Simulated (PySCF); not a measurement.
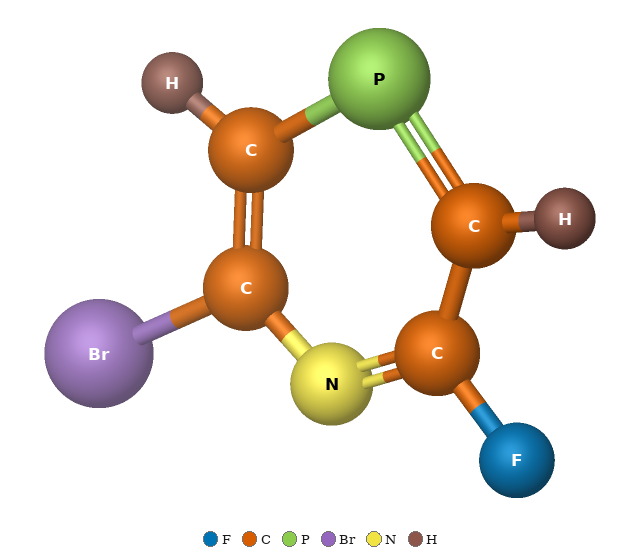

The computed structure is the end point of a GFN2-xTB optimisation. No frequency run is at hand to confirm it as a minimum. Method: ωB97X-D/def2-SVPD, gas phase (PySCF 2.14.0). Excitations: vertical, linear response.

Predict the main results.

The species is C₄H₂BrFNP (`Fc1cpcc(Br)n1`).
- dipole moment: 2.72 D
- HOMO energy (Kohn–Sham orbital): −9.70 eV
- LUMO energy (Kohn–Sham orbital): −1.04 eV
- HOMO–LUMO gap: 8.66 eV
- mean static polarisability: 99.0 bohr³
- lowest vertical singlet excitation: 4.59 eV
- its oscillator strength: 0.060
- brightest of the 8 lowest singlets: 6.08 eV
- its oscillator strength: 0.36

The geometry is semi-empirical. Around Br, P such bond lengths and angles can be off by a tenth of an ångström or more and by several degrees, and values that hang on the shape move with them.

The TDDFT wB97X-D/def2-SVPD run behind this (10 atoms in its input) needed 42 s of wall time on one thread of Intel Xeon 6975P-C, with a peak memory of 0.91 GiB. The host was shared, so the time is rough.
